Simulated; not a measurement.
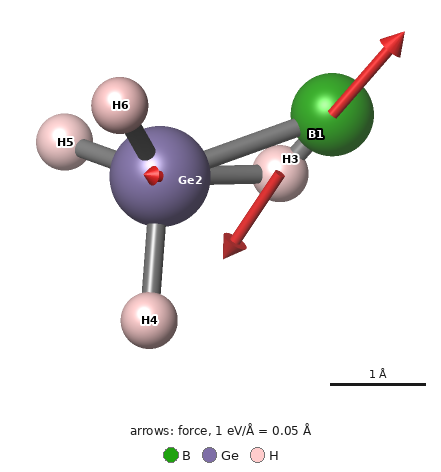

Starting geometry of BGeH₄ (multiplicity 2) with the computed forces as red arrows. Style: ball-and-stick. Shown from a free direction.

Level of theory: UKS PBE-D4/def2-SVP.

The input:
```yaml
crystal:
  periodic: [false, false, false]
  atoms:
    - {symbol: B, position_ang: [0.913576, -0.859828, 0.801187]}
    - {symbol: Ge, position_ang: [-0.305793, 0.433799, -0.187700]}
    - {symbol: H, position_ang: [0.563365, -0.781085, 0.033033]}
    - {symbol: H, position_ang: [-1.476534, -0.204447, -0.964360]}
    - {symbol: H, position_ang: [0.592582, 1.171643, -1.200222]}
    - {symbol: H, position_ang: [-0.884230, 1.484084, 0.774382]}
basis:
  gaussian: {orbitals: def2-SVP}
magnetization: {spin_polarized: true, initial_magnetization: 1}
hamiltonian: {xc: pbe, dispersion: d4}
relax: {f_tol: 0.03, max_steps: 250}
```

Command:
```bash
dft run in.yaml --threads 2 --pin off --events-out ev --progress --plain --max-ram 4352MiB
```

Question: Is this structure relaxed? If not, where do the atoms go?

Answer: It isn't relaxed: the largest force vector, on B1, is 23.87 eV/Å. The final displacements run against the starting forces (cosine between the two patterns −0.34). H3 moves most after the best rigid fit: 1.30 Å. Largest moves by element: H 1.30 Å, B 0.26 Å, Ge 0.25 Å. Among the contacts that change: Ge2–H3 1.510 → 3.039 Å, B1–H3 0.848 → 1.214 Å, Ge2–H4 1.543 → 1.558 Å, Ge2–H6 1.537 → 1.552 Å. Bonds break: Ge2–H3 (1.51 → 3.04 Å). Bond angles that change, for instance: Ge2–B1–H3 41.7° → 136.7°. Among other motions, groups turn about B1–Ge2 by about 25°. The energy falls by 159.7 kcal/mol in 15 accepted moves (18 points after the start). The largest force component goes from 22 to 0.014 eV/Å. The line search rejected the trial steps at points 9, 12, 14 of the run, counted from 0. The forces were under the threshold at step 15 (counted from 0), but the run went on from there.

Timing: the run behind this (6 atoms in its input) needed 25 s of wall time on 2 threads of Arm Neoverse V2. The host was shared, and the program was a development build.
